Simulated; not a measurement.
The calculation's input:

```
crystal:
  periodic: [false, false, false]
  atoms:
    - {symbol: C, position_ang: [-2.157958, 0.435512, 0.114371]}
    - {symbol: C, position_ang: [-1.317793, -0.452603, -0.777959]}
    - {symbol: N, position_ang: [0.098656, -0.403131, -0.500694]}
    - {symbol: C, position_ang: [0.844511, -1.339755, -1.313603]}
    - {symbol: Ti, position_ang: [1.105458, 0.605293, 0.725831]}
    - {symbol: O, position_ang: [0.347270, 2.204804, 1.085802]}
    - {symbol: O, position_ang: [2.771885, 0.798717, 0.032643]}
    - {symbol: O, position_ang: [1.198847, -0.314711, 2.290146]}
    - {symbol: H, position_ang: [-1.883672, 1.485017, 0.001934]}
    - {symbol: H, position_ang: [-3.213946, 0.323768, -0.139875]}
    - {symbol: H, position_ang: [-2.036602, 0.164989, 1.167338]}
    - {symbol: H, position_ang: [-1.491510, -0.181029, -1.831267]}
    - {symbol: H, position_ang: [-1.658945, -1.495530, -0.677635]}
    - {symbol: H, position_ang: [1.914153, -1.280699, -1.101460]}
    - {symbol: H, position_ang: [0.709114, -1.130568, -2.383922]}
    - {symbol: H, position_ang: [0.515448, -2.372646, -1.131436]}
    - {symbol: H, position_ang: [0.042075, 2.553881, 1.923650]}
    - {symbol: H, position_ang: [3.359183, 1.554323, 0.056509]}
    - {symbol: H, position_ang: [0.811828, -1.160133, 2.516126]}
basis:
  gaussian: {orbitals: def2-TZVPP}
hamiltonian: {xc: pbe0, dispersion: d4}
output: {orbitals: {seedname: orbitals}}
```

Run with:

```sh
dft run in.yaml --threads 4 --pin off --events-out ev --progress --plain --max-ram 66560MiB --backend cuda --devices 0, --max-vram 37GiB
```

Geometry: PBE0-D4/def2-TZVP.

All numbers below come from RKS PBE0-D4/def2-TZVPP.

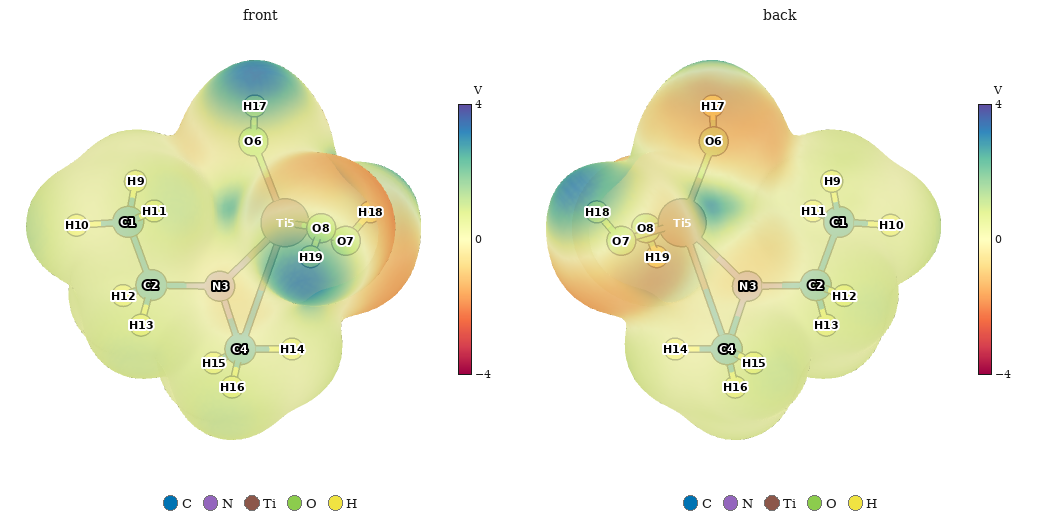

C3H11NO3Ti. The molecular electrostatic potential painted on the density surface at 0.004 e/bohr³, seen from the front and from behind; the colour scale runs from red (negative) to blue (positive).

> Describe the electrostatic potential map.

The most negative region (about −1.7 V, or −39 kcal/mol for a unit charge) lies over O8, the most positive (about +3.1 V, or +71 kcal/mol for a unit charge) over H17, H18 and H19. O8 is a likely acceptor of a hydrogen bond.

The PBE0-D4/def2-TZVPP single point behind this (19 atoms in its input) took 4.9 s on one NVIDIA H100 GPU, with 4 threads of AMD EPYC 7R13. The host and GPU were shared, and the program was a development build.
